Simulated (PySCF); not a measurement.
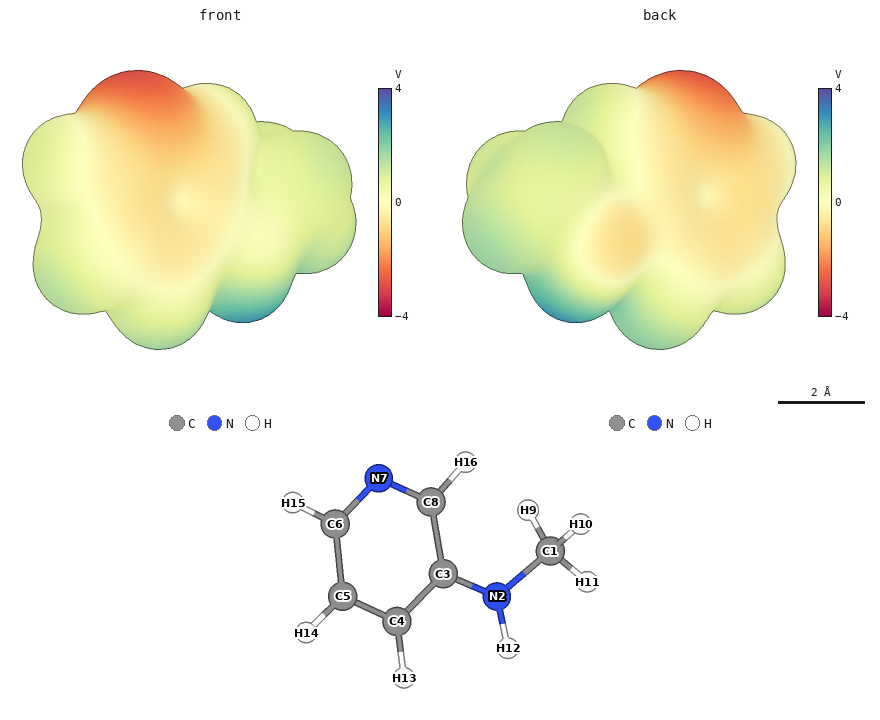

C6H8N2. The molecular electrostatic potential painted on the density surface at 0.004 e/bohr³, seen from the front and from behind; red is negative and blue positive. The bare structure is drawn below in the same view.

Geometry: PBE0-D3(BJ)/def2-SVP.

Method: wB97X-D/pcSseg-1, SCF density, in a chloroform solvent model, non-relativistic (PySCF).

Input file:

```
{"job": {"xc": "wB97X-D", "basis": "pcSseg-1", "solvent": "chloroform", "kind": "nmr", "pop": true}, "charge": 0, "multiplicity": 1}
C     -2.530002    -0.244648    -0.133854
N     -1.418255     0.658462    -0.075004
C     -0.114676     0.241026    -0.023038
C      0.932840     1.154557     0.194893
C      2.241075     0.697273     0.216352
C      2.487935    -0.663463     0.020603
N      1.509516    -1.538763    -0.180647
C      0.254132    -1.110379    -0.198971
H     -2.501264    -0.858487    -1.049874
H     -2.577910    -0.936671     0.729427
H     -3.463192     0.333171    -0.158534
H     -1.599916     1.595516     0.254688
H      0.708631     2.215491     0.341304
H      3.067812     1.391396     0.384019
H      3.511236    -1.054074     0.030746
H     -0.515561    -1.871461    -0.363521
```

Launched as:

```sh
OMP_NUM_THREADS=1 python ens_run.py task.json out
```

Which sites attract a positive test charge, and which a negative one?

A positive charge is drawn to the negative regions and a negative charge to the positive ones. The most negative region (about −2.8 V, or −65 kcal/mol for a unit charge) lies over N7, the most positive (about +2.9 V, or +67 kcal/mol for a unit charge) over H12. N7 is a likely acceptor of a hydrogen bond.

Timing: the wB97X-D/pcSseg-1 NMR shielding run behind this (16 atoms in its input) took 46 s of wall time on one thread of Intel Xeon Platinum 8259CL, with a peak memory of 1 GiB. The host was shared, so the time is rough.
